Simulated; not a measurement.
# Ionisation potential and electron affinity of PtS2/PtS2 (1T bilayer)

Wanted: ionisation potential and electron affinity of PtS2/PtS2 (1T bilayer) from density functionals and G0W0.

Calculated with an electronic-structure code; density functionals and G0W0, plane waves, PAW, Coulomb interaction cut off across the vacuum.

## Step 1: Set-up

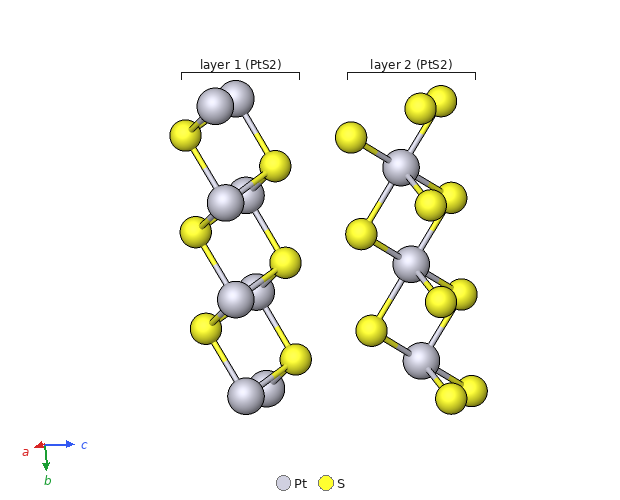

Start, viewed from the side, with the c axis across the page; platinum light grey, sulfur yellow. 1×3×1 cells are drawn. Bonds to atoms that aren't drawn are left out. Some periodic images of atoms are drawn too.

The cell holds 6 atoms: 2 Pt and 4 S. Cell: a = 3.548 Å, b = 3.548 Å, c = 38.400 Å, α = 90.0°, β = 90.0°, γ = 120.0°. Regions: layer 1 (PtS2), 3 atoms (1 Pt and 2 S); layer 2 (PtS2), 3 atoms (1 Pt and 2 S). Vacuum lies along c.

The structure was relaxed with PBE-D3(BJ). In the band run's own cell and settings the largest force is 0.10 eV/Å. The runs that relaxed it are not among those shown. Spin-orbit coupling is left out unless a step names it. The Coulomb interaction is cut off across the vacuum.

## Step 2: PBE, 6×6×1 mesh

Levels along a band path, at the cheap level, show where the edges lie and whether the meshes to come will hold them.

This step: DFT, PBE, plane waves, PAW; PAW set soft_1.

Input file input.yaml:

```yaml
crystal:
  lattice:
    - [3.5482051191, 0.0, 0.0]
    - [-1.7741025596, 3.072835771, 0.0]
    - [0.0, 0.0, 38.4]
  atoms:
    - { symbol: Pt, position: [0.0, 0.0, 0.4332705896] }
    - { symbol: S, position: [0.3333333333, 0.6666666667, 0.4651733962] }
    - { symbol: S, position: [0.6666666667, 0.3333333333, 0.4009256785] }
    - { symbol: Pt, position: [0.3333333333, 0.6666666667, 0.5667712409] }
    - { symbol: S, position: [0.0, 0.0, 0.5990743215] }
    - { symbol: S, position: [0.6666666667, 0.3333333333, 0.53471209] }
  periodic: [true, true, false]
kpoints:
  mp_grid: { grid: [6, 6, 1] }
  band_path:
    path:
      - [0, 0, 0]
      - [0.5, 0, 0]
      - [0.3333333333333, 0.3333333333333, 0]
      - [0, 0, 0]
    npoints: 10
hamiltonian:
  xc: pbe
  pseudopotentials: { kind: paw, paw: { folder: soft_1 } }
scf:
  occupations: { method: fermi_dirac, width: 0.02 }
  n_extra_bands: 6
output:
  eigenvalues: true
  forces: true
  stress: true
  write_density: true
  write_potential: true
  elf: true
  volumetric_format: npy
```

The run is started by

```bash
$ dft run input.yaml --threads 4 --pin off --max-ram 17510MiB --backend cpu --events-out ev --progress --plain --runs-dir out
```

Numbers of over 12 decimals in the logs are rounded to 6 here.

The program printed:

```text
scf.n_extra_bands = 6 over 30 filled bands (N_el = 60.0): the run solves 36 bands
Engine: dft, aarch64-unknown-linux-gnu
Pseudopotentials: kind: paw
Pseudopotential: Pt, paw, valence charge 18, recommended cutoff 420 eV (normal), soft_1/Pt.paw
Pseudopotential: S, paw, valence charge 6, recommended cutoff 420 eV (normal), soft_1/S.paw
Functional definition: PBE
  parameter kappa = 0.804
  parameter beta = 0.066725
  exchange = pbe_x(kappa = kappa, mu = beta*pi^2/3)
  correlation = pbe_c(beta = beta)
Crystal: 6 atoms, lattice volume = 418.677 Å³
Basis set: ecut = 420 eV, 8067 PW (Γ), exchange–correlation on 48×48×540 points (8 copies of the dense FFT grid, shifted against one another)
Bands: 36, of which v1, the nominal top of the filled ones, is band 30 counted from 1 (29 counted from 0)
Symmetry: 6 space group operations
Space group: P3m1 (ITA 156), of the structure as read, at distance tolerance 7.5e-5 Å
k-points: 7 of 36 (time reversal used)
Non-local potential: Pt, projectors of the file, l = 0: 3, l = 1: 2, l = 2: 2, l = 3: 1
Non-local potential: S, projectors of the file, l = 0: 2, l = 1: 2, l = 2: 1
PAW form: soft (Blöchl's): semilocal exchange-correlation on the pseudo side does not see the compensation charge
PAW one-centre angular grid: Pt, 590 points (default); XC on 64 Gauss nodes
PAW one-centre angular grid: S, 110 points (default); XC on 64 Gauss nodes
Initial density: superposition of atomic densities (neutral atoms: chi_scale 0, normalization atom)
Initial wavefunctions: pseudopotential atomic-orbital guess
Functional: x = pbe(κ = 0.804, μ = 0.219515), c = pbe(β = 0.066725)
SCF iter   1: F=—  HF=-28662.435063 eV  |F-HF|=—  |Δ(HF+E_count)|=         —  Δρ=5.23e-2  dr2=1.40e1  ethr=3.10e-3  ⟨swp⟩=18.0  Hψ=2083  notcnv=0
preconditioner: auto → Resta (q_TF=auto, 1.974 Å⁻¹)  ε∞=3.0  [insulator: Δε(μ)=1.590 eV  Ē_g=8.525 eV  σ=0.020 eV  W_gap=1.00  n_scr=24 (ndim 8)  ℏωp=12.0 eV  f_vac=0.709  D(μ)=0.00/eV (n_scr^D=0)  ε∞_Penn≈3.0  vacuum switching on, ρ_ref=5.3e-3 e/Å³]
SCF iter   2: F=—  HF=-28660.739343 eV  |F-HF|=—  |Δ(HF+E_count)|=    1.70e0  Δρ=2.66e-2  dr2=4.96e0  ethr=3.10e-3  ⟨swp⟩=4.7  Hψ=832  notcnv=0  defer=14
SCF iter   3: F=—  HF=-28659.806769 eV  |F-HF|=—  |Δ(HF+E_count)|=   9.33e-1  Δρ=1.08e-2  dr2=1.79e-1  ethr=3.10e-3  ⟨swp⟩=4.3  Hψ=635  notcnv=0  defer=13
SCF iter   4: F=—  HF=-28659.865491 eV  |F-HF|=—  |Δ(HF+E_count)|=   5.87e-2  Δρ=4.48e-3  dr2=8.30e-1  ethr=2.99e-4  ⟨swp⟩=4.7  Hψ=628  notcnv=0  defer=14
SCF iter   5: F=—  HF=-28659.800842 eV  |F-HF|=—  |Δ(HF+E_count)|=   6.46e-2  Δρ=1.27e-3  dr2=1.12e-2  ethr=2.99e-4  ⟨swp⟩=3.9  Hψ=414  notcnv=0  defer=14
SCF iter   6: F=—  HF=-28659.801836 eV  |F-HF|=—  |Δ(HF+E_count)|=   9.94e-4  Δρ=6.38e-4  dr2=1.09e-2  ethr=1.86e-5  ⟨swp⟩=3.4  Hψ=633  notcnv=0  defer=14
SCF iter   7: F=—  HF=-28659.800951 eV  |F-HF|=—  |Δ(HF+E_count)|=   8.85e-4  Δρ=2.62e-4  dr2=6.28e-4  ethr=1.82e-5  ⟨swp⟩=2.4  Hψ=306  notcnv=0  defer=14
SCF iter   8: F=—  HF=-28659.801070 eV  |F-HF|=—  |Δ(HF+E_count)|=   1.19e-4  Δρ=1.50e-4  dr2=1.71e-4  ethr=1.05e-6  ⟨swp⟩=3.7  Hψ=577  notcnv=0  defer=14
SCF iter   9: F=—  HF=-28659.801063 eV  |F-HF|=—  |Δ(HF+E_count)|=   7.26e-6  Δρ=4.88e-5  dr2=4.02e-5  ethr=2.86e-7  ⟨swp⟩=3.0  Hψ=441  notcnv=0  defer=14
SCF iter  10: F=—  HF=-28659.801080 eV  |F-HF|=—  |Δ(HF+E_count)|=   1.72e-5  Δρ=1.91e-5  dr2=1.49e-6  ethr=6.71e-8  ⟨swp⟩=2.7  Hψ=430  notcnv=0  defer=14
SCF iter  11: F=—  HF=-28659.801081 eV  |F-HF|=—  |Δ(HF+E_count)|=   1.40e-6  Δρ=5.38e-6  dr2=2.01e-7  ethr=2.49e-9  ⟨swp⟩=3.1  Hψ=538  notcnv=0  defer=14
SCF iter  12: F=-28659.801082 eV  HF=-28659.801082 eV  |F-HF|=4.79e-9  |Δ(HF+E_count)|=   1.35e-7  Δρ=1.23e-6  dr2=1.36e-8  ethr=1.67e-10  ⟨swp⟩=30.4  Hψ=3086  notcnv=0
SCF 1 converged in 12 iterations: F = -28659.801082 eV  dr2 = 1.36e-8
[...]
NSCF: frozen V_eff on 31 k-points
SCF converged after 12 iterations
Free energy (F): -28659.801082 eV
Harris-Foulkes:  -28659.801082 eV  (|F-HF|=4.79e-9)
Internal energy: -28659.801082 eV  (E = F + TS)
E sigma→0 (E₀):  -28659.801082 eV
Fermi energy:    -5.137727 eV
--- Per-component energies (eV) ---
  E_band       = -1617.599575
  E_kinetic    = 1611.632307
  E_local      = -199008.859013  (includes V_loc(G=0)·N_el)
  E_nonlocal   = 543.839301
  E_hartree    = 98390.366659
  E_xc         = -819.079689
  E_vxc        = -872.076672  (∫ρ·V_xc dr)
  E_paw        = -21400.841439  (= ΣΔE_a)
  E_vpaw       = -672.879430  (= ΣTr[D̂ρ^β])
  E_aug_tail   = 0.002225  (compensation charges beyond the density's cutoff)
  E_ewald      = 92023.138567
  E_smearing   = -0.000000  (= −TS)
  E_closure    = 0.000000  (closes the sum)
  Σ components = -28659.801082   (vs F -28659.801082, Δ=0.00e0)
--- Forces (eV/Å), atoms counted from 1 ---
  atom   1  Pt    -0.00000000     0.00000000    -0.10347644
  atom   2  S     -0.00000000     0.00000000    -0.04568542
  atom   3  S      0.00000000    -0.00000000    -0.09459968
  atom   4  Pt    -0.00000000     0.00000000     0.09653524
  atom   5  S      0.00000000    -0.00000000     0.09639039
  atom   6  S      0.00000000     0.00000000     0.05086429
  max |Σ_I F_I| component: 2.84e-5 eV/Å
--- 2D stress c σ (N/m, compression-positive) ---
        3.147574       0.000000       0.000000
        0.000000       3.147574       0.000000
        0.000000       0.000000       0.000000
  P = ½ c Tr σ = 3.1476 N/m
--- Band table (eV; the first three rows and the last of 7) ---
  k-point 0: bands = [... 26 lower, -6.7406, -6.5629, -6.5629, -6.1023, -3.2641, -3.2641, -3.0308, -3.0308, ... 2 higher]
  k-point 1: bands = [... 26 lower, -6.5917, -6.4866, -6.4268, -5.8025, -4.3265, -4.1124, -3.6299, -3.3362, ... 2 higher]
  k-point 2: bands = [... 26 lower, -7.3162, -7.1248, -6.9986, -6.5924, -4.4031, -3.7953, -3.7032, -3.3436, ... 2 higher]
  k-point 6: bands = [... 26 lower, -7.2651, -7.1302, -6.9684, -6.9553, -4.4823, -4.2774, -4.1624, -3.7953, ... 2 higher]
```

Elapsed: 8.2 s, on 4 threads of Arm Neoverse V2, shared host; peak memory 0.79 GiB; 32 s of CPU time.

This step gave:

```yaml
filled_bands: 30
gap: 1.036 eV
valence_top_at: k = (0.067, 0.067, 0.000)
conduction_bottom_at: k = (0.250, 0.000, 0.000)
least_direct_gap: 1.395 eV
cell_height: 38.4 Å
thickness_between_outer_atoms: 7.609 Å
ionisation_potential_top_face: 5.693 eV
electron_affinity_top_face: 4.657 eV
```

The gap is indirect, with the least direct gap 0.36 eV higher.

Planar mean of the electrostatic potential energy against height above the sheet's middle:

```csv
height above the sheet's middle (Å),planar mean of the electrostatic potential energy (eV)
-10,0.0595
-8,0.0593
-6,0.00837
-4,-11.4
-2,-16.4
0,-1.35
2,-16.4
4,-11.5
6,-0.111
8,-0.0597
10,-0.0595
```

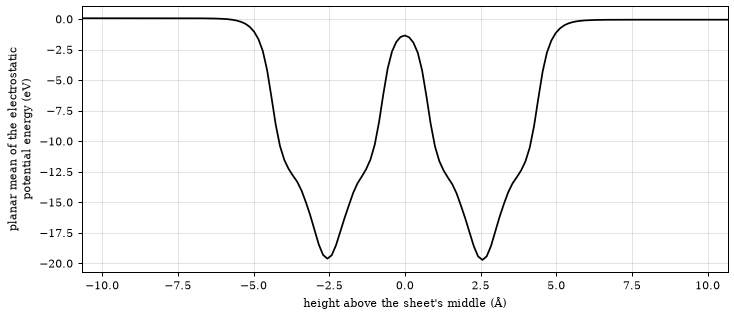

Planar mean of the electrostatic potential energy, plotted against height above the sheet's middle.

## Step 3: HSE06, 6×6×1 mesh

The screened hybrid is the usual rung above semilocal functionals: a quarter of exact exchange, cut off beyond a few ångström.

This step: DFT, HSE06, plane waves, PAW; PAW set soft_1.

input.yaml: that of step 2 with these lines changed.

```diff
@@ -17,12 +17,14 @@
     path:
-      - [0, 0, 0]
-      - [0.5, 0, 0]
-      - [0.3333333333333, 0.3333333333333, 0]
-      - [0, 0, 0]
-    npoints: 10
+      - [0.0, 0.0, 0.0]
+      - [0.5, 0.0, 0.0]
+      - [0.3333333333, 0.3333333333, 0.0]
+      - [0.0666666667, 0.0666666667, 0.0]
+      - [0.25, 0.0, 0.0]
+      - [0.2, 0.0, 0.0]
+    npoints: 1
 hamiltonian:
-  xc: pbe
+  xc: hse06
   pseudopotentials: { kind: paw, paw: { folder: soft_1 } }
 scf:
-  occupations: { method: fermi_dirac, width: 0.02 }
+  occupations: { method: fixed }
   n_extra_bands: 6
@@ -30,7 +32 @@
   eigenvalues: true
-  forces: true
-  stress: true
-  write_density: true
-  write_potential: true
-  elf: true
-  volumetric_format: npy
```

The program printed:

```text
[...]
davidson cushion auto → on  (no smearing: the cushion is to keep the highest requested band from converging to the state above it; pin scf.eigensolver.cushion to override)
Crystal: 6 atoms, lattice volume = 418.677 Å³
Basis set: ecut = 420 eV, 8067 PW (Γ)
Bands: 36, of which v1, the nominal top of the filled ones, is band 30 counted from 1 (29 counted from 0)
[... 1 set-up line left out ...]
[...]
k-points: 7 of 36 (time reversal used)
[...]
iter 1 solved again at ethr=2.47e-2 eV; its pass at ethr=1.00e-1 eV (dr2=1.48e1 eV) is discarded
[...]
SCF iter  10: F=-28659.807749 eV  HF=-28659.807761 eV  |F-HF|=1.22e-5  |Δ(HF+E_count)|=   8.41e-5  Δρ=1.08e-4  dr2=3.16e-5  ethr=9.89e-7  ⟨swp⟩=2.3  Hψ=562  notcnv=0  defer=1
SCF 1 stopped early in 10 iterations: F = -28659.807749 eV  dr2 = 3.16e-5
[...]
NSCF: frozen V_eff on 6 k-points
hybrid SCF converged: 2 outer / 12 inner (+10 warm-up), last move |dexx| = 4.01e-6 eV, tail = 1.52e-7 eV
Stability not checked: this state was not tested for a lower state beside it, because the functional holds exact exchange (a hybrid, or Hartree-Fock), whose exchange loop this test does not read (fock_operator; see scf.lower_state_search)
Free energy (F): -28666.177132 eV
Frozen-core exchange: fock
[...]
Internal energy: -28666.177132 eV  (E = F + TS)
E sigma→0 (E₀):  -28666.177132 eV
Fermi energy:    -6.383064 eV
[...]
--- Band table (eV; the first three rows and the last of 7) ---
  k-point 0: bands = [... 26 lower, -7.2924, -7.0971, -7.0971, -6.6106, -3.0237, -3.0237, -2.7613, -2.7613, ... 2 higher]
  k-point 1: bands = [... 26 lower, -7.3147, -7.1437, -7.1171, -6.3831, -4.1756, -3.9402, -3.3878, -3.0600, ... 2 higher]
  k-point 2: bands = [... 26 lower, -8.1440, -7.9209, -7.7441, -7.3266, -4.2216, -3.5729, -3.4519, -3.0455, ... 2 higher]
  k-point 6: bands = [... 26 lower, -8.2996, -8.1417, -7.9352, -7.9279, -4.2749, -4.0535, -3.9197, -3.5243, ... 2 higher]
  the weakly bound empty levels are not read free of the cell's end (exact_exchange)
```

Elapsed: 2.5 min, on 4 threads; peak memory 6 GiB; 9.4 min of CPU time.

Numbers from this step:

```yaml
gap: 1.741 eV
valence_top_at: k = (0.067, 0.067, 0.000)
conduction_bottom_at: k = (0.250, 0.000, 0.000)
least_direct_gap: 2.141 eV
cell_height: 38.4 Å
thickness_between_outer_atoms: 7.609 Å
ionisation_potential_top_face: 6.238 eV
electron_affinity_top_face: 4.497 eV
exact_exchange_fraction: 0.25
```

The gap stands +0.71 eV against PBE.

## Step 4: G0W0@PBE, 279 bands, 6×6×1 mesh

Now the one-shot GW correction: screening in the RPA, then the self-energy of the levels asked for. This step takes PAW set soft_1 files.

This step: G0W0 on PBE, plane waves, PAW; PAW set soft_1.

input.yaml: that of step 3 with these lines changed.

```diff
@@ -15,13 +15,4 @@
   mp_grid: { grid: [6, 6, 1] }
-  band_path:
-    path:
-      - [0.0, 0.0, 0.0]
-      - [0.5, 0.0, 0.0]
-      - [0.3333333333, 0.3333333333, 0.0]
-      - [0.0666666667, 0.0666666667, 0.0]
-      - [0.25, 0.0, 0.0]
-      - [0.2, 0.0, 0.0]
-    npoints: 1
 hamiltonian:
-  xc: hse06
+  xc: pbe
   pseudopotentials: { kind: paw, paw: { folder: soft_1 } }
@@ -29,4 +20,7 @@
   occupations: { method: fixed }
-  n_extra_bands: 6
-output:
-  eigenvalues: true
+gw:
+  n_empty_bands: 249
+  ecut_chi: 41
+  qp_bands: [v2, c2]
+  qp_kpoints: band_edges
+  screening: { model: contour_deformation }
```

The program printed:

```text
[...]
Crystal: 6 atoms, lattice volume = 418.677 Å³
Basis set: ecut = 420 eV, 8067 PW (Γ)
Bands: 36, of which v1, the nominal top of the filled ones, is band 30 counted from 1 (29 counted from 0)
[... 1 set-up line left out ...]
[...]
k-points: 7 of 36 (time reversal used)
[...]
1    32     -4.1123   -16.3810    -2.6530   -19.8335  0.7321    -3.2868    -3.3128  root
[...]
6    29     -6.9684   -25.3861     3.7252   -21.6620  0.7110    -6.9673    -6.9673  root
     6    30     -6.9552   -25.2396     3.7089   -21.5253  0.7098    -6.9606    -6.9606  root
     6    31     -4.4823   -16.7011    -2.8325   -20.3543  0.7312    -3.6359    -3.6616  root
     6    32     -4.2774   -16.2237    -2.9833   -20.0265  0.7273    -3.4298    -3.4579  root
[key lines of the parts left out:]
SCF converged after 12 iterations
Free energy (F): -28659.801147 eV
Fermi energy:    -5.802410 eV
```

Elapsed: 2.2 min, on 4 threads; peak memory 2.7 GiB.

This step gave:

```
bands summed                                 : 279
plane waves in the screening matrix          : 227
G0W0 gap on the mesh                         : 1.990 eV
k of the valence top                         : 0, 0.1667, 0
k of the conduction bottom                   : 0.1667, 0.1667, 0
starting gap on the mesh                     : 1.320 eV
least direct G0W0 gap on the computed points : 2.108 eV
```

The gap on the mesh goes from 1.32 eV to 1.99 eV, a correction of +0.67 eV, though a band edge has moved to another state. The start differs from the 1.04 eV found before because this mesh misses an edge.

## Step 5: G0W0@PBE, 647 bands, 6×6×1 mesh

Bands and screening cutoff are moved together, since each hides the error of the other.

input.yaml: that of step 4 with these lines changed.

```diff
@@ -20,5 +20,6 @@
   occupations: { method: fixed }
+  convergence: { dr2_threshold: 1.0e-10 }
 gw:
-  n_empty_bands: 249
-  ecut_chi: 41
+  n_empty_bands: 617
+  ecut_chi: 75.0
   qp_bands: [v2, c2]
```

The program printed:

```text
[...]
Crystal: 6 atoms, lattice volume = 418.677 Å³
Basis set: ecut = 420 eV, 8067 PW (Γ)
Bands: 36, of which v1, the nominal top of the filled ones, is band 30 counted from 1 (29 counted from 0)
[... 1 set-up line left out ...]
[...]
k-points: 7 of 36 (time reversal used)
[...]
1    32     -4.1124   -16.3810    -2.9103   -19.8335  0.7262    -3.5599    -3.5701  root
[...]
6    29     -6.9684   -25.3861     3.4665   -21.6620  0.7053    -7.2285    -7.2260  root
     6    30     -6.9552   -25.2396     3.4494   -21.5253  0.7044    -7.2229    -7.2201  root
     6    31     -4.4823   -16.7012    -3.0834   -20.3543  0.7255    -3.9018    -3.9126  root
     6    32     -4.2774   -16.2238    -3.2416   -20.0266  0.7215    -3.7048    -3.7162  root
[key lines of the parts left out:]
SCF converged after 16 iterations
Free energy (F): -28659.801147 eV
Fermi energy:    -5.802429 eV
```

Elapsed: 10 min, on 4 threads; peak memory 7.4 GiB.

This step gave:

```yaml
bands_summed: 647
plane_waves_in_the_screening_matrix: 673
g0w0_gap_on_the_mesh: 2.052 eV
k_of_the_valence_top: 0, 0.1667, 0
k_of_the_conduction_bottom: 0.1667, 0.1667, 0
starting_gap_on_the_mesh: 1.320 eV
least_direct_g0w0_gap_on_the_computed_points: 2.167 eV
```

Against the run with 6×6×1 mesh, 249 empty bands, screening to 41 eV, PAW set soft_1 files, the gap moves by +0.06 eV.

## Step 6: Edges on one scale

Energies in eV below the vacuum level of the top face. Times are wall times on 4 threads of Arm Neoverse V2, shared host, good to a factor of about two.

```csv
level,mesh,ionisation potential,electron affinity,difference,time
PBE,6×6×1,5.69,4.66,1.04,8.2 s
HSE06,6×6×1,6.24,4.50,1.74,2.5 min
"G0W0@PBE, 279 bands",6×6×1,5.60,3.61,1.99,2.2 min
"G0W0@PBE, 647 bands",6×6×1,5.91,3.86,2.05,10 min
```

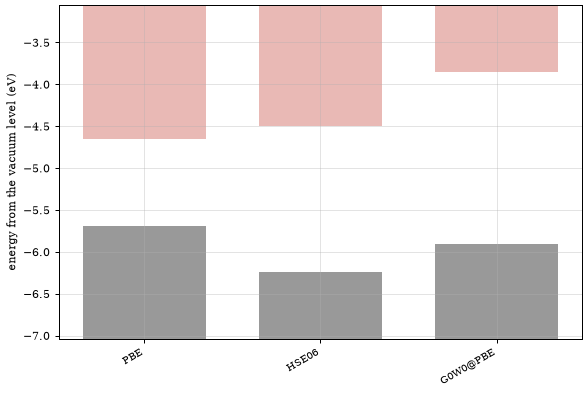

Valence (lower) and conduction (upper) bands against the vacuum level.

## Step 7: What came out

| Item | Value |
| --- | --- |
| PBE | IP 5.69 eV, EA 4.66 eV |
| HSE06 | IP 6.24 eV, EA 4.50 eV |
| G0W0@PBE, 647 bands (short of the band limit) | IP 5.91 eV, EA 3.86 eV |
| estimated G0W0 limit | IP 6.14 eV, EA 4.05 eV |
| known limits | not at the basis limit; coarse mesh for a sheet; no spin polarisation; d states lean on the start; no spin-orbit coupling |

What this shows: From 279 to 647 bands the ionisation potential grows by +0.31 eV while the gap changes by +0.06 eV. A line in one over the bands estimates limits of 6.14 eV and 4.05 eV. The sheet has a dipole: the vacuum levels of its two faces differ (by 0.12 eV in one of the runs), so the bottom face's values shift. The 6×6×1 mesh misses a band edge: over a band path and the mesh of a run apart the PBE gap is 1.04 eV, so the G0W0 gap over the zone may lie about 0.28 eV below its value on the mesh. Absolute G0W0 levels, the valence edge above all, usually converge more slowly with bands than the gap, and all values hold for this one mesh. The mesh in the plane is coarse for a sheet; gap and any exciton binding can still move on denser ones. The runs have no spin polarisation. For a closed low-spin shell that is the natural state; where a d or f shell is open it is a constraint, and the gap is then not the crystal's own. With d states at the gap, one-shot GW leans hard on its start. The many-body steps are scalar-relativistic: spin-orbit coupling is not in them.

[Paths, hosts, dates, memory and timing lines, banners, echoed tables and standing remarks are left out of the program output.]

[Logs are printed without paths, hosts, clocks, repeated set-up lines and the standing remarks that a program may print on its own settings, such as how far it seeks lower states.]

[Runs of the session that timed out or met a known fault of the program may be left out.]

[Cells called generated may have been cut or substituted from an entry of the Crystallography Open Database or the Materials Project.]

[Hosts, paths, dates, database ids (printed as entryN), source tags and the programs' standing remarks are cut or masked in the printed files.]
